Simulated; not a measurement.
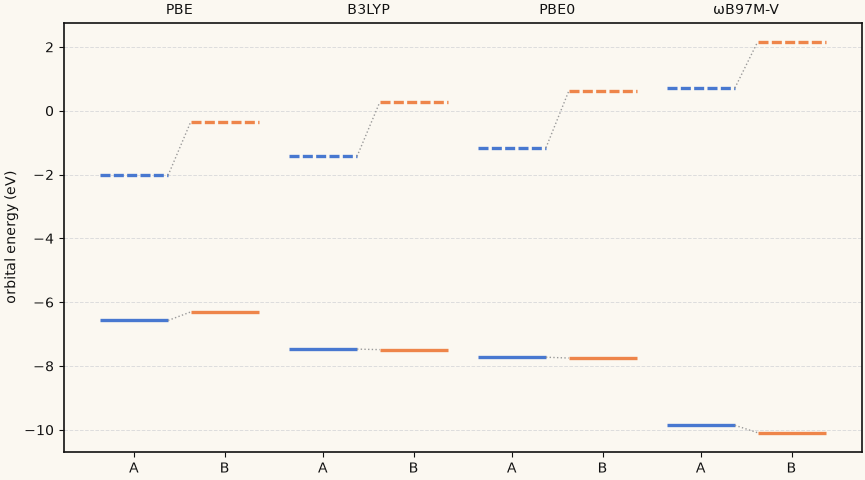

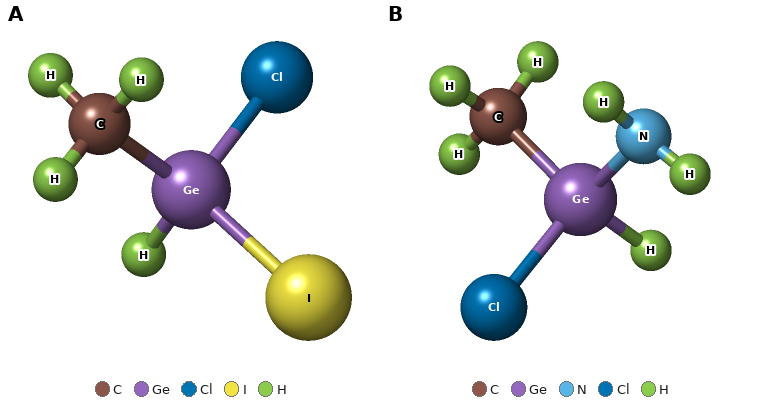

One change: A, CH₄ClGeI (SMILES [CH3][Ge@@H]([Cl])[I]), becomes B, CH₆ClGeN (SMILES [CH3][Ge@@H]([NH2])[Cl]). I on Ge is replaced by NH₂. HOMO (solid) and LUMO (dashed) computed in def2-TZVPP at PBE0-D4/def2-TZVP geometries, both minima by their frequencies, gas phase. Empty levels above zero depend strongly on the basis.

What does the change do to HOMO and LUMO?

Answer. PBE: the HOMO rises by 0.27 eV, the LUMO rises by 1.68 eV, and the separation goes from 4.55 to 5.96 eV. B3LYP: the HOMO falls by 0.02 eV, the LUMO rises by 1.70 eV, and the separation goes from 6.04 to 7.75 eV. PBE0: the HOMO falls by 0.03 eV, the LUMO rises by 1.77 eV, and the separation goes from 6.56 to 8.36 eV. ωB97M-V: the HOMO falls by 0.23 eV, the LUMO rises by 1.44 eV, and the separation goes from 10.57 to 12.24 eV.

Do the functionals agree on the effect?

Answer. Not on every direction; the HOMO shift lies between −0.23 and 0.27 eV and the LUMO shift between 1.44 and 1.77 eV, while the separations themselves differ by up to 6.3 eV between functionals.

Caveats: core potentials past krypton; spin-orbit coupling is left out, and with I it can shift these values.
